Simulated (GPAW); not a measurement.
# ScAl₃: crystal density minus free atoms

ScAl₃, cubic, space group Pm3̄m (No. 221); a = 4.104 Å. Plotted is the PBE density from GPAW (a 450 eV cutoff and 6 × 6 × 6 k-points) minus the superposed densities of free spherical atoms, in a plane that holds the shortest Sc–Al distance. The geometry is the one relaxed with PBE. Red marks more electrons than in the free atoms, blue fewer; grey discs hide the 0.65 Å about each nucleus in or near the plane.

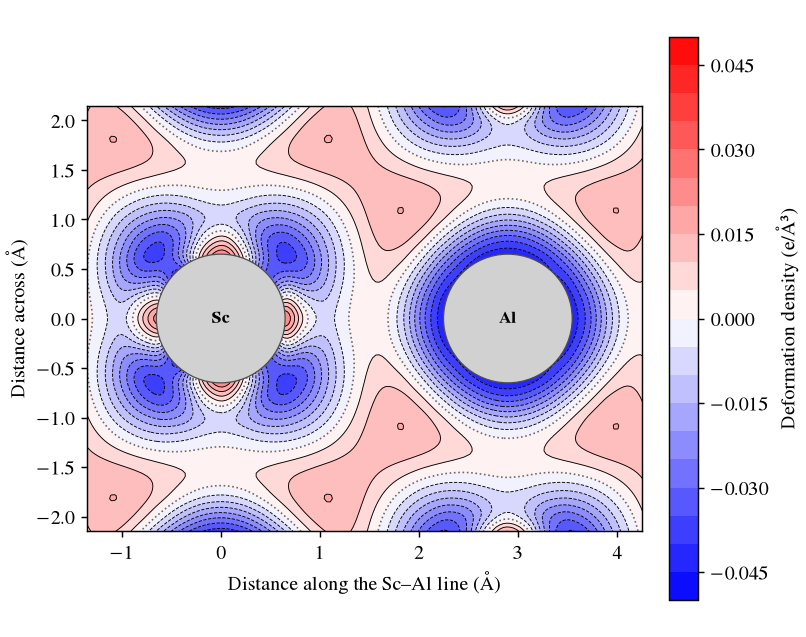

Sc and Al are 2.90 Å apart. Halfway between them the deformation density is 0.004 e/Å³. There is no strong ridge between the nuclei, as is usual for metals, whose bonding electrons are spread over the whole crystal.

Values given without a source come from calculations.

Measured cost: 11 s on 4 MPI ranks of Arm Neoverse N1, shared host (GPAW, SCF and density, PBE, ScAl3, 4 atoms, k-mesh 6×6×6, cutoff 450 eV).
